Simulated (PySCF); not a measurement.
**NH (charge +1): geometry relaxation**

The run: geometry relaxation of NH (imidogen), charge +1, multiplicity 2. Method and program: SVWN5/def2-SVP, UKS (PySCF 2.14.0).

The atoms were displaced at random from an optimised geometry. The geometry is that of the parent species in another charge or spin state. Figures and captions count atoms from 1; the log counts them from 0 in places.

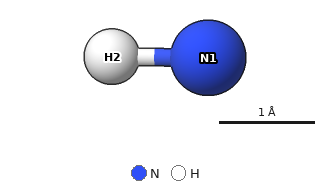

Fig. 1: The input geometry (ball-and-stick view, seen on its broad side; atoms are numbered from 1 in the order of the input). Bond lengths as drawn: H–N 1.02 Å.

Input file (run.py)
```python
import numpy
from pyscf import gto, dft, symm
from pyscf.hessian import thermo
from pyscf.geomopt.geometric_solver import kernel as optimise

system = gto.M(
    atom='mol.xyz',
    basis='def2-svp',
    verbose=3,
    spin=1,
    charge=1,
    max_memory=1860,
)

calc0 = dft.UKS(system)
calc0.xc = 'svwn'
calc0.grids.level = 4
calc0.conv_tol = 1e-10
calc0 = calc0.newton()
converged, mol_eq = optimise(calc0, maxsteps=80)
print('converged:', converged)
print(mol_eq.tostring())

calc0.reset(mol_eq)
system = mol_eq
calc0.kernel()
e_tot = calc0.e_tot
print('E(%s) = %.9f' % ('SVWN5', e_tot))
hess = calc0.Hessian().kernel()
modes = thermo.harmonic_analysis(system, hess)
print('frequencies (1/cm)', numpy.round(modes['freq_wavenumber'], 1))
symm.geom.TOLERANCE = 1e-3  # for the symmetry number
th = thermo.thermo(calc0, modes['freq_au'], 298.15, 101325)
thermo.dump_thermo(system, th)
```

File mol.xyz
```
2
HN
N     -0.000006    -0.003249     0.020133
H      0.009537    -0.020592     1.039315
```

Command:
```bash
OMP_NUM_THREADS=1 python run.py
```

Log
```
#|     Arguments passed to driver run_optimizer():      |#
customengine              <pyscf.geomopt.geometric_solver.PySCFEngine object>
maxiter                   80
----------------------------------------------------------
Custom engine selected.
Bonds will be generated from interatomic distances less than 1.20 times sum of covalent radii
6 internal coordinates being used (instead of 6 Cartesians)
Internal coordinate system (atoms numbered from 1):
Distance 1-2
Translation-X 1-2
Translation-Y 1-2
Translation-Z 1-2
Rotation-A 1-2
Rotation-B 1-2
Rotation-C 1-2
<class 'geometric.internal.Distance'> : 1
<class 'geometric.internal.TranslationX'> : 1
<class 'geometric.internal.TranslationY'> : 1
<class 'geometric.internal.TranslationZ'> : 1
<class 'geometric.internal.RotationA'> : 1
<class 'geometric.internal.RotationB'> : 1
<class 'geometric.internal.RotationC'> : 1
> ===== Optimization Info: ====
> Job type: Energy minimization
> Maximum number of optimization cycles: 80
> Initial / maximum trust radius (Angstrom): 0.100 / 0.300
> Convergence Criteria:
> Will converge when all 5 criteria are reached:
>  |Delta-E| < 1.00e-06
>  RMS-Grad  < 3.00e-04
>  Max-Grad  < 4.50e-04
>  RMS-Disp  < 1.20e-03
>  Max-Disp  < 1.80e-03
> === End Optimization Info ===

Geometry optimization cycle 1
Cartesian coordinates (Angstrom)
 Atom        New coordinates             dX        dY        dZ
   N  -0.000006  -0.003249   0.020133    0.000000  0.000000 -0.000000
   H   0.009537  -0.020592   1.039315    0.000000  0.000000  0.000000

WARN: Mole.unit (angstrom) is changed to Bohr

WARN: HOMO -0.230502427386441 >= LUMO -0.230502427386441

converged SCF energy = -54.179566533846  <S^2> = 0.75138579  2S+1 = 2.0013853
--------------- SecondOrderUKS_Scanner gradients ---------------
         x                y                z
0 N     0.0005852154    -0.0010635486     0.0624969229
1 H    -0.0005851814     0.0010634813    -0.0624966461
----------------------------------------------
cycle 1: E = -54.1795665338  dE = -54.1796  norm(grad) = 0.0884005
Step    0 : Gradient = 6.251e-02/6.251e-02 (rms/max) Energy = -54.1795665338
Hessian Eigenvalues: 5.00000e-02 5.00000e-02 5.00000e-02 ... 5.00000e-02 5.00000e-02 4.44381e-01

Geometry optimization cycle 2
Cartesian coordinates (Angstrom)
 Atom        New coordinates             dX        dY        dZ
   N  -0.000355  -0.002614  -0.017081   -0.000349  0.000635 -0.037214
   H   0.009885  -0.021225   1.076523    0.000348 -0.000633  0.037208
converged SCF energy = -54.1841870682209  <S^2> = 0.75164781  2S+1 = 2.0016471
--------------- SecondOrderUKS_Scanner gradients ---------------
         x                y                z
0 N     0.0000684687    -0.0001249479     0.0073378788
1 H    -0.0000684630     0.0001249344    -0.0073376784
----------------------------------------------
cycle 2: E = -54.1841870682  dE = -0.00462053  norm(grad) = 0.0103791
Step    1 : Displace = 3.722e-02/3.722e-02 (rms/max) Trust = 1.000e-01 (=) Grad = 7.339e-03/7.339e-03 (rms/max) E (change) = -54.1841870682 (-4.621e-03) Quality = 1.051
Hessian Eigenvalues: 5.00000e-02 5.00000e-02 5.00000e-02 ... 5.00000e-02 5.00000e-02 3.92206e-01

Geometry optimization cycle 3
Cartesian coordinates (Angstrom)
 Atom        New coordinates             dX        dY        dZ
   N  -0.000394  -0.002528  -0.022034   -0.000039  0.000086 -0.004953
   H   0.009924  -0.021311   1.081471    0.000039 -0.000086  0.004948
converged SCF energy = -54.1842712744464  <S^2> = 0.75169019  2S+1 = 2.0016895
--------------- SecondOrderUKS_Scanner gradients ---------------
         x                y                z
0 N     0.0000160012    -0.0000292602     0.0017178129
1 H    -0.0000159966     0.0000292517    -0.0017176411
----------------------------------------------
cycle 3: E = -54.1842712744  dE = -8.42062e-05  norm(grad) = 0.00242969
Step    2 : Displace = 4.951e-03/4.951e-03 (rms/max) Trust = 1.414e-01 (+) Grad = 1.718e-03/1.718e-03 (rms/max) E (change) = -54.1842712744 (-8.421e-05) Quality = 1.226
Hessian Eigenvalues: 5.00000e-02 5.00000e-02 5.00000e-02 ... 5.00000e-02 5.00000e-02 3.00393e-01

Geometry optimization cycle 4
Cartesian coordinates (Angstrom)
 Atom        New coordinates             dX        dY        dZ
   N  -0.000406  -0.002501  -0.023549   -0.000012  0.000027 -0.001515
   H   0.009936  -0.021338   1.082982    0.000012 -0.000026  0.001511
converged SCF energy = -54.1842763669875  <S^2> = 0.75170369  2S+1 = 2.001703
--------------- SecondOrderUKS_Scanner gradients ---------------
         x                y                z
0 N     0.0000010134    -0.0000010617     0.0000679350
1 H    -0.0000010097     0.0000010559    -0.0000677730
----------------------------------------------
cycle 4: E = -54.184276367  dE = -5.09254e-06  norm(grad) = 9.59825e-05
Step    3 : Displace = 1.513e-03/1.513e-03 (rms/max) Trust = 2.000e-01 (+) Grad = 6.787e-05/6.795e-05 (rms/max) E (change) = -54.1842763670 (-5.093e-06) Quality = 1.037
Hessian Eigenvalues: 5.00000e-02 5.00000e-02 5.00000e-02 ... 5.00000e-02 5.00000e-02 2.88526e-01

Geometry optimization cycle 5
Cartesian coordinates (Angstrom)
 Atom        New coordinates             dX        dY        dZ
   N  -0.000417  -0.002503  -0.023613   -0.000011 -0.000002 -0.000064
   H   0.009947  -0.021336   1.083042    0.000011  0.000002  0.000060
converged SCF energy = -54.1842763750476  <S^2> = 0.75170437  2S+1 = 2.0017036
--------------- SecondOrderUKS_Scanner gradients ---------------
         x                y                z
0 N    -0.0000000541    -0.0000000300     0.0000007544
1 H     0.0000000577     0.0000000244    -0.0000005928
----------------------------------------------
cycle 5: E = -54.184276375  dE = -8.06009e-09  norm(grad) = 9.63461e-07
```

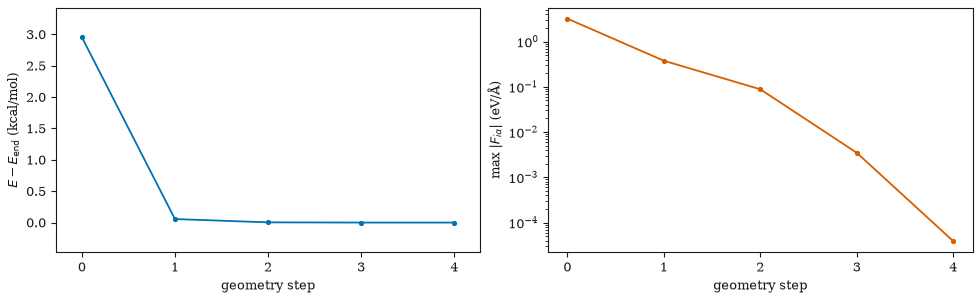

Fig. 2: Progress of the relaxation, step by step (steps are counted from 0).

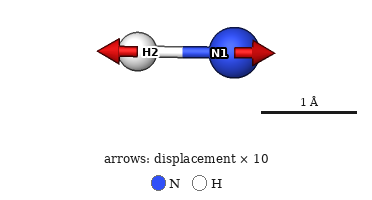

Fig. 3: The starting structure with the displacements as red arrows, magnified 10 times (ball-and-stick view, seen at a tilt). The two geometries are laid on each other by the best rigid fit. The largest moves after the best rigid fit, 0.044 Å, are those of N1 and H2. Largest moves by element: H 0.044 Å, N 0.044 Å. Among the contacts that change: N1–H2 1.019 → 1.107 Å. After 4 geometry steps the energy has fallen by 2.96 kcal/mol. Largest force component: 3.2 eV/Å at the start, under 0.0001 eV/Å at the end. (Atoms are counted from 1 in the order of the input.)

```
Step    4 : Displace = 6.224e-05/6.224e-05 (rms/max) Trust = 2.828e-01 (+) Grad = 6.813e-07/7.569e-07 (rms/max) E (change) = -54.1842763750 (-8.060e-09) Quality = 1.009
Hessian Eigenvalues: 5.00000e-02 5.00000e-02 5.00000e-02 ... 5.00000e-02 5.00000e-02 2.88526e-01
Converged! =D

converged: True
N          -0.00041720       -0.00250294       -0.02361319
H           0.00994713       -0.02133594        1.08304198

WARN: HOMO -0.223382872032555 >= LUMO -0.223382872032555

converged SCF energy = -54.1842763796494  <S^2> = 0.75170442  2S+1 = 2.0017037
E(SVWN5) = -54.184276380
frequencies (1/cm) [2833.1]
temperature 298.1500 [K]
pressure 101325.00 [Pa]
Rotational constants [GHz] inf 438.68057 438.68057
Symmetry number 1
Zero-point energy (ZPE) 0.00645 [Eh]   16945.689 [J/mol]
                           tot       elec      trans        rot        vib
Entropy [J/mol/K]       178.648      5.763    142.532     30.352      0.000
Cv [J/mol/K]             20.788      0.000     12.472      8.314      0.002
Cp [J/mol/K]             29.102      0.000     20.786      8.314      0.002
Internal energy [J/mol]                      3718.434   2478.956  16945.728
Internal energy [Eh]   -54.17546  -54.18428
Enthalpy [J/mol]                             6197.391   2478.956  16945.728
Enthalpy [Eh]          -54.17452
Gibbs free energy [J/mol]                  -36298.600  -6570.565  16945.686
Gibbs free energy [Eh] -54.19480
```

Trajectory as extended XYZ (Å, eV, eV/Å), 5 frames, from step=0 to step=4
```
2
Properties=species:S:1:pos:R:3:forces:R:3 step=0 energy=-1474.30111
N     0.0000   -0.0032    0.0201   -0.0301   0.0547  -3.2137
H     0.0095   -0.0206    1.0393    0.0301  -0.0547   3.2137
2
Properties=species:S:1:pos:R:3:forces:R:3 step=1 energy=-1474.42684
N    -0.0004   -0.0026   -0.0171   -0.0035   0.0064  -0.3773
H     0.0099   -0.0212    1.0765    0.0035  -0.0064   0.3773
2
Properties=species:S:1:pos:R:3:forces:R:3 step=2 energy=-1474.42913
N    -0.0004   -0.0025   -0.0220   -0.0008   0.0015  -0.0883
H     0.0099   -0.0213    1.0815    0.0008  -0.0015   0.0883
2
Properties=species:S:1:pos:R:3:forces:R:3 step=3 energy=-1474.42927
N    -0.0004   -0.0025   -0.0235   -0.0001   0.0001  -0.0035
H     0.0099   -0.0213    1.0830    0.0001  -0.0001   0.0035
2
Properties=species:S:1:pos:R:3:forces:R:3 step=4 energy=-1474.42927
N    -0.0004   -0.0025   -0.0236    0.0000   0.0000   0.0000
H     0.0099   -0.0213    1.0830    0.0000   0.0000   0.0000
```

Key numbers

- outcome: converged
- total energy: −54.184276 hartree
- basis functions: 19
- ⟨S²⟩: 0.752
- zero-point energy: 0.006454 hartree
- wavenumbers, lowest and highest: 2833 cm⁻¹
- hardware: 1 thread of Intel Xeon (Emerald Rapids), 16 GiB of memory available, shared host
- wall time: 4.2 s
- peak memory: 0.28 GiB

Remarks

The record of the run, not the program, notes: dipole of an ion depends on the origin.
